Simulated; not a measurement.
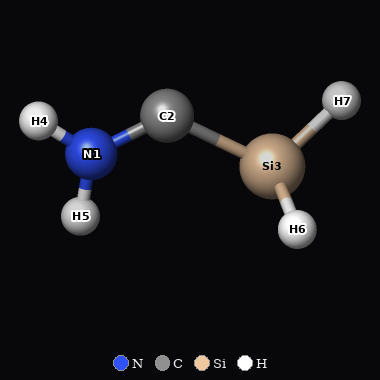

The system is CH4NSi, spin multiplicity 2; the picture shows the reference structure. First axis: dihedral N1–C2–Si3–H6. Second axis: dihedral H4–N1–C2–Si3. Nothing is relaxed (all other coordinates rigid). The scan uses an 18 × 18 grid. Points are written as (first, second). Energies: eV, counted from the relaxed molecule at the same level. Energies and slopes of some neighbouring points disagree (a jump in structure or state, or too coarse a mesh). In part of the range the unrestricted reference is strongly spin-contaminated. The calculation used UHF/def2-SVP.

Its coordinates:

```yaml
atoms:
  - { symbol: N, position_ang: [-1.1875, 0.1656, -0.7831] }
  - { symbol: C, position_ang: [0.1015, -0.0433, -0.6883] }
  - { symbol: Si, position_ang: [1.0413, -0.4708, 0.8412] }
  - { symbol: H, position_ang: [-1.5889, 0.4454, -1.6585] }
  - { symbol: H, position_ang: [-1.8447, 0.0740, -0.0283] }
  - { symbol: H, position_ang: [1.0410, 0.6775, 1.7880] }
  - { symbol: H, position_ang: [2.4373, -0.8483, 0.5290] }
```

Range: dihedral N1–C2–Si3–H6 from −180 to 160°; dihedral H4–N1–C2–Si3 from −180 to 160°.

What will the energy surface look like?

The lowest grid point is at (−60°, −180°), 0.011 eV from the relaxed molecule at the same level. Some other grid points that lie below all their computed neighbours, which need not make them true minima: (−160°, −180°) (0.0005 eV higher); (−160°, 0°) (0.033 eV higher); (−60°, 0°) (0.034 eV higher). The highest grid point, (60°, 140°), lies 0.72 eV above the lowest.

```tsv
dihedral H4–N1–C2–Si3 ↓, dihedral N1–C2–Si3–H6 →	−180	−140	−100	−60	−20	20	60	100	140
140	0.21	0.38	0.41	0.29	0.37	0.63	0.73	0.52	0.23
100	0.18	0.33	0.34	0.21	0.29	0.56	0.70	0.54	0.25
60	0.25	0.36	0.35	0.18	0.20	0.49	0.71	0.62	0.36
20	0.10	0.24	0.19	0.19	0.25	0.32	0.50	0.41	0.25
−20	0.19	0.18	0.24	0.10	0.23	0.41	0.50	0.32	0.26
−60	0.18	0.35	0.36	0.26	0.35	0.61	0.71	0.51	0.21
−100	0.21	0.34	0.34	0.19	0.24	0.53	0.70	0.58	0.30
−140	0.29	0.40	0.38	0.21	0.21	0.50	0.72	0.64	0.39
−180	0.02	0.07	0.08	0.01	0.18	0.24	0.36	0.23	0.18
```

The table holds every second grid line.

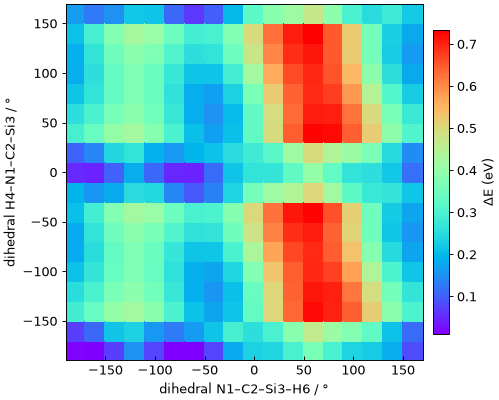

In the figure: one coloured cell a grid point.

Each point was launched as `dft run input.yaml --threads 1 --pin off --max-ram 2560MiB --backend cpu --events-out ev --progress --plain --runs-dir out`. The whole map (324 points run) took 12 min on 1 thread of Intel(R) Xeon(R) Platinum 8488C (Sapphire Rapids) (shared host).
